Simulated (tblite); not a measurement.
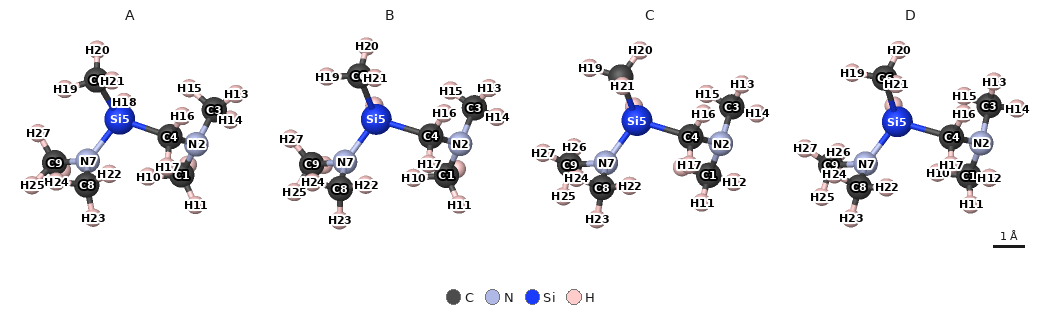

4 geometries from one relaxation of C6H18N2Si, in shuffled order. The picture is a ball-and-stick view, seen at a tilt.

The calculation used GFN2-xTB geometry optimisation, gas phase (tblite). 

### Order the frames from highest to lowest energy.

A, B, D, C. They are steps 0, 37, 57, 136, at +0.990 eV, +0.222 eV, +0.066 eV relative to the last. After 136 geometry steps the energy has fallen by 0.990 eV. H12 moves most after the best rigid fit: 1.08 Å. Largest moves by element: H 1.08 Å, C 0.23 Å, N 0.15 Å, Si 0.11 Å. Among the contacts that change: C4–Si5 1.862 → 1.928 Å, C4–H17 1.140 → 1.093 Å, N7–C9 1.403 → 1.442 Å, C9–H25 1.128 → 1.094 Å. Bond angles that change, for instance: N2–C4–H16 115.5° → 106.5°, N2–C4–Si5 109.4° → 118.3°, C6–Si5–N7 107.1° → 115.4°. Groups turn about C1–N2 by about 50°, N7–C9 by about 50°, Si5–C6 by about 40°. Cost: 2.7 s on 1 thread of Arm Neoverse N1 (shared host).
